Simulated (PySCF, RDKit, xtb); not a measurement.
# BeBHS: from the formula to a structure, part 2 of 2

Given the formula BeBHS and nothing else, which arrangement of the atoms is the most stable in the gas at 298.15 K, and what are its properties?

xtb, the unnamed code and PySCF; isolated molecules. The steps go on from the part before.

**12. Density, orbitals and dipole (PBE0/def2-TZVPD)**

run.py

```python
import pyscf.grad
from pyscf import gto, dft

molecule = gto.M(
    atom=[
    ('B', (-1.178729, -0.202884, 0.174108)),
    ('Be', (0.559835, -0.638863, -0.213449)),
    ('S', (-2.717030, 0.178887, 0.508727)),
    ('H', (1.815454, -0.955979, -0.494881)),
],
    basis='def2-tzvpd',
    verbose=3,
    max_memory=3720,
    charge=0,
    spin=0,
)

calc0 = dft.RKS(molecule)
calc0.xc = 'pbe0'
calc0 = calc0.density_fit(auxbasis='def2-universal-jkfit')
calc0.conv_tol = 1e-09
calc0.max_cycle = 100
calc0.grids.level = 3
calc0.kernel()
if not calc0.converged:
    calc0 = calc0.newton().run(calc0.mo_coeff, calc0.mo_occ)

etot = calc0.e_tot
print(f'total energy: {etot:.8f} hartree')
grad = calc0.Gradients().kernel()
calc0.analyze()
```

Command:

```console
OMP_NUM_THREADS=2 python run.py
```

The program printed:

```text
converged SCF energy = -438.194165887498
total energy: -438.19416589 hartree
--------------- DFRKS gradients ---------------
         x                y                z
0 B     0.0102937063    -0.0025077626    -0.0021113503
1 Be     0.0003274649    -0.0000732769    -0.0001310681
2 S    -0.0088611834     0.0021547220     0.0018566203
3 H    -0.0017577729     0.0004178000     0.0003883459
----------------------------------------------
**** MO energy ****
MO #1   energy= -89.016511413251   occ= 2
MO #2   energy= -7.99812862383391  occ= 2
MO #3   energy= -6.8228021996522   occ= 2
MO #4   energy= -5.93095782309859  occ= 2
MO #5   energy= -5.93095694582402  occ= 2
MO #6   energy= -5.93008815197267  occ= 2
MO #7   energy= -4.0841310123519   occ= 2
MO #8   energy= -0.74025103675509  occ= 2
MO #9   energy= -0.441924341718789 occ= 2
MO #10  energy= -0.368142572338922 occ= 2
MO #11  energy= -0.33531352269404  occ= 2
MO #12  energy= -0.306628880186176 occ= 2
MO #13  energy= -0.306628533274947 occ= 2
MO #14  energy= -0.0883990947584508 occ= 0
MO #15  energy= -0.0883988063303849 occ= 0
MO #16  energy= 0.00846199865291238 occ= 0
MO #17  energy= 0.0162639582533474 occ= 0
MO #18  energy= 0.0162666597523326 occ= 0
MO #19  energy= 0.0280126488053969 occ= 0
MO #20  energy= 0.0393482944683732 occ= 0
MO #21  energy= 0.0517057689623425 occ= 0
MO #22  energy= 0.0517077695596864 occ= 0
MO #23  energy= 0.0710663604979795 occ= 0
MO #24  energy= 0.0725770526952553 occ= 0
MO #25  energy= 0.0725806057805857 occ= 0
MO #26  energy= 0.106187281718129  occ= 0
MO #27  energy= 0.106187302495998  occ= 0
MO #28  energy= 0.119567392455054  occ= 0
MO #29  energy= 0.137468378484883  occ= 0
MO #30  energy= 0.165436690289059  occ= 0
MO #31  energy= 0.186123779521829  occ= 0
MO #32  energy= 0.195604549730994  occ= 0
MO #33  energy= 0.195605118923662  occ= 0
MO #34  energy= 0.20241976224556   occ= 0
MO #35  energy= 0.202419768229907  occ= 0
MO #36  energy= 0.211135906064884  occ= 0
MO #37  energy= 0.216172423314859  occ= 0
MO #38  energy= 0.216172600798141  occ= 0
MO #39  energy= 0.248388512190322  occ= 0
MO #40  energy= 0.248390669614759  occ= 0
MO #41  energy= 0.26682924001468   occ= 0
MO #42  energy= 0.298532346635294  occ= 0
MO #43  energy= 0.298532509976888  occ= 0
MO #44  energy= 0.354272648466525  occ= 0
MO #45  energy= 0.354278657777398  occ= 0
MO #46  energy= 0.36168410928461   occ= 0
MO #47  energy= 0.394785379024755  occ= 0
MO #48  energy= 0.399722014616162  occ= 0
MO #49  energy= 0.413792714433754  occ= 0
MO #50  energy= 0.413792775142395  occ= 0
MO #51  energy= 0.485148984983745  occ= 0
MO #52  energy= 0.485832022258059  occ= 0
MO #53  energy= 0.485873201765741  occ= 0
MO #54  energy= 0.487025542786267  occ= 0
MO #55  energy= 0.487025819087051  occ= 0
MO #56  energy= 0.530399143955744  occ= 0
MO #57  energy= 0.586594720681294  occ= 0
MO #58  energy= 0.596367970425756  occ= 0
MO #59  energy= 0.596368098820199  occ= 0
MO #60  energy= 0.601272281416142  occ= 0
MO #61  energy= 0.601274940198607  occ= 0
MO #62  energy= 0.646086623660244  occ= 0
MO #63  energy= 0.646088065265275  occ= 0
MO #64  energy= 0.670450845147073  occ= 0
MO #65  energy= 0.869549937619094  occ= 0
MO #66  energy= 0.955947236367996  occ= 0
MO #67  energy= 0.972198059834804  occ= 0
MO #68  energy= 0.972210825563673  occ= 0
MO #69  energy= 1.04404795349692   occ= 0
MO #70  energy= 1.04405269978118   occ= 0
MO #71  energy= 1.08688835878733   occ= 0
MO #72  energy= 1.14705310104339   occ= 0
MO #73  energy= 1.1865556549826    occ= 0
MO #74  energy= 1.53749147899963   occ= 0
MO #75  energy= 1.54194739469362   occ= 0
MO #76  energy= 1.54194794515722   occ= 0
MO #77  energy= 1.58061578892468   occ= 0
MO #78  energy= 1.58062503461938   occ= 0
MO #79  energy= 1.58937109665358   occ= 0
MO #80  energy= 1.58937233171948   occ= 0
MO #81  energy= 1.63988676553914   occ= 0
MO #82  energy= 1.63989013372231   occ= 0
MO #83  energy= 1.70208067719361   occ= 0
MO #84  energy= 1.79876274465688   occ= 0
MO #85  energy= 1.79876410298571   occ= 0
MO #86  energy= 1.81577112709648   occ= 0
MO #87  energy= 1.81580220554506   occ= 0
MO #88  energy= 1.90361351106559   occ= 0
MO #89  energy= 1.90361532033565   occ= 0
MO #90  energy= 1.93078131423896   occ= 0
MO #91  energy= 1.93078808465489   occ= 0
MO #92  energy= 2.05632677267296   occ= 0
MO #93  energy= 2.06624055896545   occ= 0
MO #94  energy= 2.06629741716626   occ= 0
MO #95  energy= 2.17478216479574   occ= 0
MO #96  energy= 2.17481392065314   occ= 0
MO #97  energy= 2.17773523246164   occ= 0
MO #98  energy= 2.17773694395862   occ= 0
MO #99  energy= 2.22057150253163   occ= 0
MO #100 energy= 2.39861474100547   occ= 0
MO #101 energy= 2.76506683647256   occ= 0
MO #102 energy= 2.76508963840728   occ= 0
MO #103 energy= 2.78850118056547   occ= 0
MO #104 energy= 3.02819580770383   occ= 0
MO #105 energy= 3.17641672744686   occ= 0
MO #106 energy= 5.41240323052907   occ= 0
MO #107 energy= 5.41241883503894   occ= 0
MO #108 energy= 6.58255006470541   occ= 0
MO #109 energy= 7.98192757887127   occ= 0
MO #110 energy= 9.10126785807775   occ= 0
MO #111 energy= 9.10128884448729   occ= 0
MO #112 energy= 9.66609270748905   occ= 0
MO #113 energy= 14.20248810256     occ= 0
MO #114 energy= 19.6419423655625   occ= 0
 ** Mulliken atomic charges  **
charge of    0B =     -0.61514
charge of    1Be =      1.07380
charge of    2S =      0.01121
charge of    3H =     -0.46987
Dipole moment(X, Y, Z, Debye):  1.26993, -0.31207, -0.27525
```

It took 7.2 s on 2 threads of Intel Xeon at 2.70GHz, shared host; peak memory 0.88 GiB.

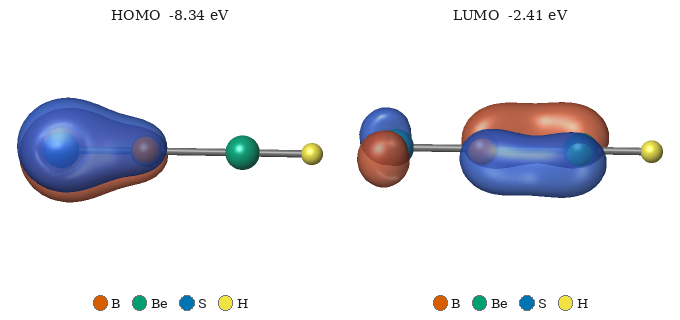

Frontier orbitals of this run, surfaces at ±0.2 Å^-3/2.

**13. Electronic excitations (TD-CAM-B3LYP/def2-SVPD)**

An in-house driver calls PySCF's response routines at TD-CAM-B3LYP/def2-SVPD; it has no typed input.

The program printed:

```text
coarse grid: 4392 points
cycle   1  E = -438.1276874778  dE =  1.628e-01  |g| = 2.961e-01  |ddm| = 3.088e+00
cycle   2  E = -438.0960764779  dE =  3.161e-02  |g| = 4.699e-01  |ddm| = 1.139e+00
cycle   3  E = -438.1677754600  dE = -7.170e-02  |g| = 2.274e-02  |ddm| = 6.373e-01
cycle   4  E = -438.1680294175  dE = -2.540e-04  |g| = 1.222e-02  |ddm| = 1.462e-01
cycle   5  E = -438.1680838685  dE = -5.445e-05  |g| = 1.370e-03  |ddm| = 3.176e-02
cycle   6  E = -438.1680849193  dE = -1.051e-06  |g| = 1.839e-04  |ddm| = 5.795e-03
final grid: 39360 points
cycle   7  E = -438.2046338258  dE = -4.628e-06  |g| = 9.923e-04  |ddm| = 4.256e-02
cycle   8  E = -438.2046335827  dE =  2.430e-07  |g| = 1.318e-03  |ddm| = 3.985e-03
cycle   9  E = -438.2046341657  dE = -5.830e-07  |g| = 8.662e-05  |ddm| = 1.877e-03
cycle  10  E = -438.2046341685  dE = -2.799e-09  |g| = 1.414e-05  |ddm| = 4.061e-04
cycle  11  E = -438.2046341686  dE = -9.533e-11  |g| = 3.341e-06  |ddm| = 4.678e-05
converged SCF energy = -438.2046341686

Static polarisability (au): isotropic 50.852, principal 41.555 41.555 69.447

Singlet excitations
state   eV       nm        f      main configurations
  1   4.3173    287.2   0.00000   H-1->L+1 0.43, H->L 0.43
  2   4.5427    272.9   0.00000   H->L 0.37, H-1->L+1 0.37, H->L+1 0.09
  3   4.5427    272.9   0.00000   H->L+1 0.37, H-1->L 0.37, H->L 0.09
  4   5.4074    229.3   0.00047   H-2->L 0.96
  5   5.4075    229.3   0.00048   H-2->L+1 0.96
  6   6.2775    197.5   0.41829   H-1->L 0.46, H->L+1 0.46
  7   6.7273    184.3   0.04699   H-3->L 0.77, H-3->L+1 0.15
  8   6.7274    184.3   0.04698   H-3->L+1 0.77, H-3->L 0.15

Triplet excitations (Tamm-Dancoff, eV): 3.6635 3.9471 3.9471
```

It took 3.9 s on 2 threads of Intel Xeon at 2.70GHz, shared host; peak memory 0.24 GiB.

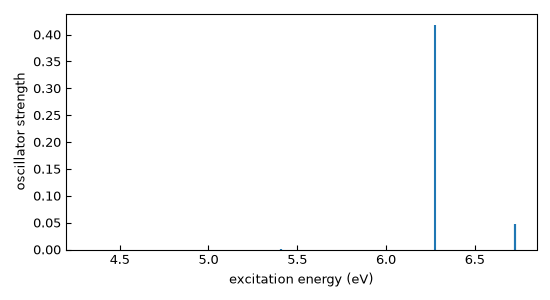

Vertical excitations as sticks.

The roots found:

```tsv
excited state	energy (eV)	strength
1	4.317	0.0000
2	4.543	0.0000
3	4.543	0.0000
4	5.407	0.0005
5	5.407	0.0005
6	6.277	0.4183
7	6.727	0.0470
8	6.727	0.0470
```

**14. NMR shieldings (GIAO PBE0/pcSseg-1)**

An in-house driver calls PySCF's response routines at GIAO PBE0/pcSseg-1; it has no typed input.

The program printed:

```text
coarse grid: 4392 points
cycle   1  E = -438.1170765003  dE =  1.345e-01  |g| = 2.228e-01  |ddm| = 1.839e+00
cycle   2  E = -438.0727591047  dE =  4.432e-02  |g| = 4.382e-01  |ddm| = 6.753e-01
cycle   3  E = -438.1362452878  dE = -6.349e-02  |g| = 6.324e-02  |ddm| = 4.365e-01
cycle   4  E = -438.1375058622  dE = -1.261e-03  |g| = 2.085e-02  |ddm| = 8.512e-02
cycle   5  E = -438.1376547484  dE = -1.489e-04  |g| = 1.112e-03  |ddm| = 2.251e-02
cycle   6  E = -438.1376551464  dE = -3.980e-07  |g| = 1.139e-04  |ddm| = 2.292e-03
final grid: 39360 points
cycle   7  E = -438.1472376116  dE = -3.194e-06  |g| = 5.083e-03  |ddm| = 1.472e-02
cycle   8  E = -438.1472077274  dE =  2.988e-05  |g| = 1.066e-02  |ddm| = 1.427e-02
cycle   9  E = -438.1472454583  dE = -3.773e-05  |g| = 3.755e-04  |ddm| = 1.026e-02
cycle  10  E = -438.1472455110  dE = -5.263e-08  |g| = 3.327e-05  |ddm| = 4.334e-04
cycle  11  E = -438.1472455113  dE = -3.104e-10  |g| = 1.438e-05  |ddm| = 4.831e-05
converged SCF energy = -438.1472455113

GIAO shielding tensors (ppm)
atom      isotropic    diamagn.    paramagn.     s11        s22        s33       span
  0 B       32.400     202.941    -170.541    -61.377    -61.377    219.955    281.332
  1 Be      84.326     142.585     -58.259     49.493     49.494    153.991    104.498
  2 S      298.606    1060.467    -761.860    -81.583    -81.581   1058.983   1140.566
  3 H       28.116      27.388       0.728     25.985     25.985     32.378      6.393
```

Wall time 3 s (2 threads of Intel Xeon at 2.70GHz, shared host); peak memory 0.21 GiB.

Isotropic shieldings, averaged over atoms that the bond graph makes equivalent (absolute, not shifts):

```tsv
atoms	shielding (ppm)
B1	32.4
Be2	84.3
S3	298.6
H4	28.12
```

**15. The cation at the same geometry (PBE0/def2-TZVPD)**

run.py

```python
from pyscf import gto, dft

molecule = gto.Mole()
molecule.atom = [
    ('B', (-1.178729, -0.202884, 0.174108)),
    ('Be', (0.559835, -0.638863, -0.213449)),
    ('S', (-2.717030, 0.178887, 0.508727)),
    ('H', (1.815454, -0.955979, -0.494881)),
]
molecule.charge = 1
molecule.verbose = 3
molecule.max_memory = 3720
molecule.spin = 1
molecule.basis = 'def2-tzvpd'
molecule.build()

mf = dft.UKS(molecule, xc='pbe0')
mf = mf.density_fit(auxbasis='def2-universal-jkfit')
mf.grids.level = 3
mf.conv_tol = 1e-09
mf.max_cycle = 100
mf.kernel()
if not mf.converged:
    mf = mf.newton().run(mf.mo_coeff, mf.mo_occ)
for _ in range(3):
    mo, _, stable, _ = mf.stability(return_status=True)
    if stable:
        break
    mf.kernel(mf.make_rdm1(mo, mf.mo_occ))

e_final = mf.e_tot
print('E(%s) = %.9f' % ('PBE0', e_final))
```

Command:

```console
OMP_NUM_THREADS=2 python run.py
```

The program printed:

```text
WARN: HOMO -0.33940176822197 >= LUMO -0.33940176822197

WARN: HOMO -0.515125664302085 >= LUMO -0.514862244973075

converged SCF energy = -437.800757309059  <S^2> = 0.76120887  2S+1 = 2.0111776
<class 'pyscf.df.df_jk.DFUKS'> wavefunction is stable in the internal stability analysis
E(PBE0) = -437.800757309
```

It took 32 s on 2 threads of Intel Xeon at 2.70GHz, shared host; peak memory 0.45 GiB.

**16. The anion at the same geometry (PBE0/def2-TZVPD)**

job.py

```python
from pyscf import gto, dft

mol = gto.M(
    atom='''
B   -1.178729  -0.202884   0.174108
Be   0.559835  -0.638863  -0.213449
S   -2.717030   0.178887   0.508727
H    1.815454  -0.955979  -0.494881
''',
    basis='def2-tzvpd',
    max_memory=3720,
    spin=1,
    verbose=3,
    charge=-1,
)

mf = dft.UKS(mol, xc='pbe0')
mf = mf.density_fit(auxbasis='def2-universal-jkfit')
mf.max_cycle = 100
mf.conv_tol = 1e-09
mf.grids.level = 3
mf.kernel()
if not mf.converged:
    mf = mf.newton().run(mf.mo_coeff, mf.mo_occ)
for _ in range(3):
    mo, _, stable, _ = mf.stability(return_status=True)
    if stable:
        break
    mf.kernel(mf.make_rdm1(mo, mf.mo_occ))

e_tot = mf.e_tot
print('E = %.10f Eh' % e_tot)
```

Command:

```console
OMP_NUM_THREADS=2 python job.py
```

The program printed:

```text
WARN: HOMO -0.123496203980275 >= LUMO -0.123496203980275

converged SCF energy = -438.220546399124  <S^2> = 0.75363699  2S+1 = 2.0036337
<class 'pyscf.df.df_jk.DFUKS'> wavefunction is stable in the internal stability analysis
E = -438.2205463991 Eh
```

Run time: 41 s. Hardware: 2 threads of Intel Xeon at 2.70GHz, shared host; peak memory 0.45 GiB.

**17. The triplet at the same geometry (PBE0/def2-TZVPD)**

job.py

```python
from pyscf import gto, dft

mol = gto.M(
    atom='B -1.178729 -0.202884 0.174108; Be 0.559835 -0.638863 -0.213449; S -2.717030 0.178887 0.508727; H 1.815454 -0.955979 -0.494881',
    charge=0,
    verbose=3,
    max_memory=3720,
    spin=2,
    basis='def2-tzvpd',
)

myscf = dft.UKS(mol)
myscf.xc = 'pbe0'
myscf = myscf.density_fit(auxbasis='def2-universal-jkfit')
myscf.max_cycle = 100
myscf.grids.level = 3
myscf.conv_tol = 1e-09
myscf.kernel()
if not myscf.converged:
    myscf = myscf.newton().run(myscf.mo_coeff, myscf.mo_occ)
for _ in range(3):
    mo, _, stable, _ = myscf.stability(return_status=True)
    if stable:
        break
    myscf.kernel(myscf.make_rdm1(mo, myscf.mo_occ))

e_final = myscf.e_tot
print(f'total energy: {e_final:.8f} hartree')
```

Command:

```console
OMP_NUM_THREADS=2 python job.py
```

The program printed:

```text
WARN: HOMO -0.123496203980275 >= LUMO -0.33940176822197

WARN: HOMO -0.168561036544475 >= LUMO -0.22778083557996

WARN: HOMO -0.169267667462478 >= LUMO -0.269173934470622

WARN: HOMO -0.180960352425551 >= LUMO -0.260747771990612

WARN: HOMO -0.176461984148965 >= LUMO -0.245972973826223

WARN: HOMO -0.178355731293696 >= LUMO -0.238210370950974

WARN: HOMO -0.178193168153339 >= LUMO -0.234151763561645

WARN: HOMO -0.177594691866414 >= LUMO -0.228308685012458

WARN: HOMO -0.1774200435163 >= LUMO -0.219575168878642

WARN: HOMO -0.177655022589231 >= LUMO -0.224541794799819

WARN: HOMO -0.177429808477829 >= LUMO -0.222474749935294

WARN: HOMO -0.177767436311427 >= LUMO -0.223061537622815

WARN: HOMO -0.17771775318111 >= LUMO -0.223486885661508

WARN: HOMO -0.177715123893428 >= LUMO -0.223273813329605

WARN: HOMO -0.17772162554045 >= LUMO -0.223320707574512

WARN: HOMO -0.177717001279412 >= LUMO -0.223309770941167

WARN: HOMO -0.177719174643865 >= LUMO -0.22331185314528

converged SCF energy = -438.057956972687  <S^2> = 2.0096554  2S+1 = 3.00643
<class 'pyscf.df.df_jk.DFUKS'> wavefunction is stable in the internal stability analysis
total energy: -438.05795697 hartree
```

It took 42 s on 2 threads of Intel Xeon at 2.70GHz, shared host; peak memory 0.45 GiB.

**18. Stability of the closed-shell solution (PBE0/def2-SVP)**

start.xyz

```xyz
4
BBeHS
B     -1.178729    -0.202884     0.174108
Be     0.559835    -0.638863    -0.213449
S     -2.717030     0.178887     0.508727
H      1.815454    -0.955979    -0.494881
```

job.py

```python
from pyscf import gto, dft

molecule = gto.M(
    atom='start.xyz',
    verbose=3,
    spin=0,
    max_memory=3720,
    basis='def2-svp',
)

mf = dft.RKS(molecule)
mf.xc = 'pbe0'
mf = mf.density_fit(auxbasis='def2-universal-jkfit')
mf.grids.level = 3
mf.max_cycle = 100
mf.kernel()
if not mf.converged:
    mf = mf.newton().run(mf.mo_coeff, mf.mo_occ)

energy = mf.e_tot
print('E(%s) = %.9f' % ('PBE0', energy))
mo_i, mo_e, stable_i, stable_e = mf.stability(internal=True, external=True, return_status=True)
print('stable: internal', stable_i, 'external', stable_e)
```

Command:

```console
OMP_NUM_THREADS=2 python job.py
```

The program printed:

```text
converged SCF energy = -438.017601645871
E(PBE0) = -438.017601646
<class 'pyscf.df.df_jk.DFRKS'> wavefunction is stable in the internal stability analysis
<class 'pyscf.df.df_jk.DFRKS'> wavefunction is stable in the real -> complex stability analysis
<class 'pyscf.df.df_jk.DFRKS'> wavefunction is stable in the RHF/RKS -> UHF/UKS stability analysis
stable: internal True external True
```

Wall time 11 s (2 threads of Intel Xeon at 2.70GHz, shared host); peak memory 0.3 GiB.

**19. Summary of results**

This closing draws on all 2 parts.

| quantity | value |
| --- | --- |
| lowest structure found | [BeH][B]=S, singlet |
| next finalist | [Be]1[BH][S]1, singlet, 25.9 kcal/mol higher in G |
| share at equilibrium, among the finalists | 100.0 % |
| funnel | 25 starts, 9 minima at GFN2-xTB from these starts (11 with those found later), 6 screening runs, 3 relaxed, 2 ranked |
| lowest excitation (TD-CAM-B3LYP/def2-SVPD) | 4.32 eV (f = 0.000) |
| lowest triplet excitation, same level, Tamm-Dancoff | 3.66 eV |

`[BeH][B]=S` comes out lowest. Among the finalists first place is clear (25.9 kcal/mol); structures outside the list aren't covered. GFN2-xTB, HF/STO-3G, r2SCAN-D4/def2-SVP, B3LYP/6-31G*, HF/def2-TZVPP and MP2/def2-TZVPP already put its bonding pattern lowest among the structures in one piece. One minimum inside the window was never screened. The search is not exhaustive (a finite list of starts, one conformer a finalist), so a lower isomer can't be ruled out.
